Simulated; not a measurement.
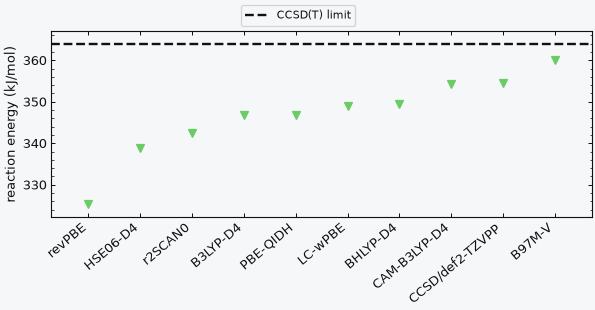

Electronic reaction energy of CH₅GaS ([CH3][GaH][SH]) → CH₄GaS ([CH3][Ga][SH]) [doublet] + H ([H]) [doublet] (SMILES in brackets) at several levels (functionals in def2-TZVPP unless a basis is named), isolated molecules at PBE0-D4 triple-zeta geometries, minima by their frequencies, no zero-point or thermal terms. The line is frozen-core CCSD(T) at the basis limit (MP2 extrapolated from triple and quadruple zeta, plus CCSD(T) less MP2 in a smaller set). PBE-QIDH holds a correlation term that converges slowly with the basis, so part of the distance to the limit is basis error. No dispersion term is added to revPBE, r2SCAN0, PBE-QIDH and LC-wPBE. The distance of CCSD/def2-TZVPP to the limit includes basis error. The limit lies 9.2 kJ/mol from CCSD(T)/def2-TZVPP, so the line itself is uncertain by a part of that.

### What range do the values span, the line included?

From 325.2 kJ/mol (revPBE) to 363.9 kJ/mol (CCSD(T) limit).

### Give the values.

| level | kJ/mol | less CCSD(T) limit |
| --- | --- | --- |
| revPBE | 325.2 | −38.6 |
| HSE06-D4 | 338.9 | −25.0 |
| r2SCAN0 | 342.5 | −21.4 |
| B3LYP-D4 | 346.7 | −17.1 |
| PBE-QIDH | 346.8 | −17.1 |
| LC-wPBE | 349.0 | −14.9 |
| BHLYP-D4 | 349.6 | −14.3 |
| CAM-B3LYP-D4 | 354.3 | −9.5 |
| CCSD/def2-TZVPP | 354.4 | −9.5 |
| B97M-V | 360.0 | −3.9 |
| CCSD(T) limit | 363.9 | 0.0 |

Note: no scalar relativity up to krypton; outer-core shells are correlated without core-valence functions, which makes the correlated values less sure.
